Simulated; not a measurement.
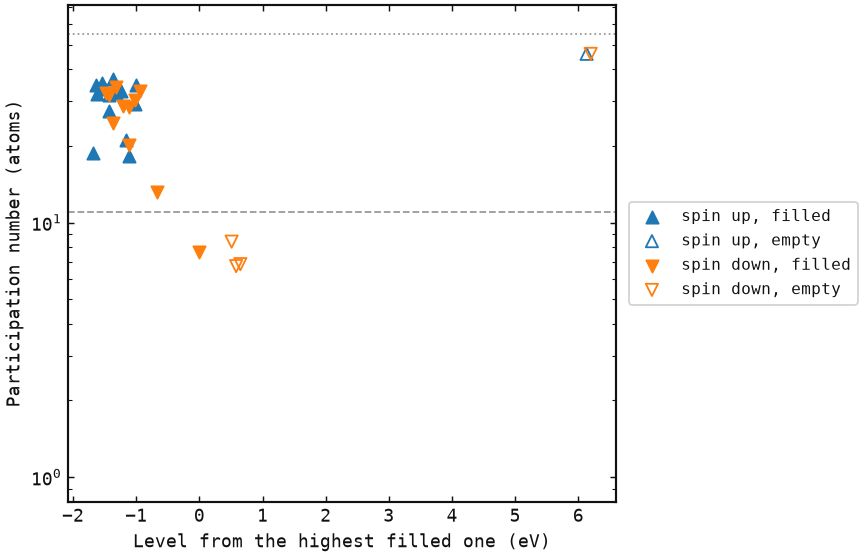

Levels near the gap of a 55-atom cell against the number of atoms over which each spreads (dotted: all atoms; dashed: a fifth of them). Host ZnAl₂O₄ with Ga on a site of Al and a vacancy of Al.

Calculation on Zn$_{8}$O$_{32}$Al$_{14}$Ga (defect cell), 55 atoms in the cell; a = 8.09 Å, b = 8.09 Å, c = 8.09 Å, α = 90.00°, β = 90.00°, γ = 90.00°.

Level of theory: DFT, HSE06, PAW, plane waves, one k point, (0.25, 0.25, 0.25).

Q: Which of these levels are localised (under the dashed line)?

A: 4 of the 30 levels shown spread over less than a fifth of the cell: 0.00 eV (spin down, filled, over about 8 atoms, mostly O), 0.51 eV (spin down, empty, over about 8 atoms, mostly O), 0.58 eV (spin down, empty, over about 7 atoms, mostly O) and 0.65 eV (spin down, empty, over about 7 atoms, mostly O).

Q: How far apart are the highest filled and the lowest empty level?

A: The lowest empty level lies 0.51 eV above the highest filled one.

Q: What is the spin state?

A: The cell's moment is 3.0 μB.

One k point in a finite cell, so levels carry errors of tenths of an eV.

Time and hardware: the HSE06 single point behind this (55 atoms in its input) needed 7.8 min of wall time on 8 threads of Arm Neoverse V2. Command: `dft run in.yaml --threads 8 --pin off --max-ram 13300MiB --runs-dir r --events-out ev --progress --plain`. The host was shared with other jobs. The program was a development build.
